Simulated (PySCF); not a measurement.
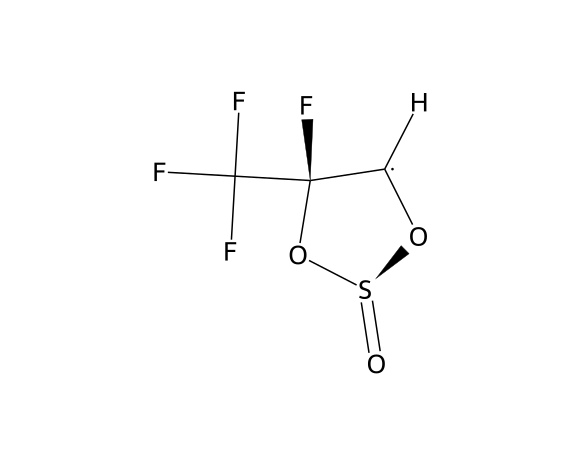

State: neutral, doublet. The geometry was computed by an optimisation with GFN2-xTB. No frequency run is at hand to confirm it as a minimum. Level of theory: UKS B3LYP, pcH-1 on C F H O S, non-relativistic (PySCF 2.14.0).

### What is the ⟨S²⟩ of the determinant?

0.754.

### Give the isotropic g value at this level.

2.00292.

Timing: the PySCF run behind this (12 atoms in its input) took 2.1 min (wall time) on one thread of Arm Neoverse V1, with a peak memory of 1.2 GiB. The host was shared with other jobs, which can slow a run.
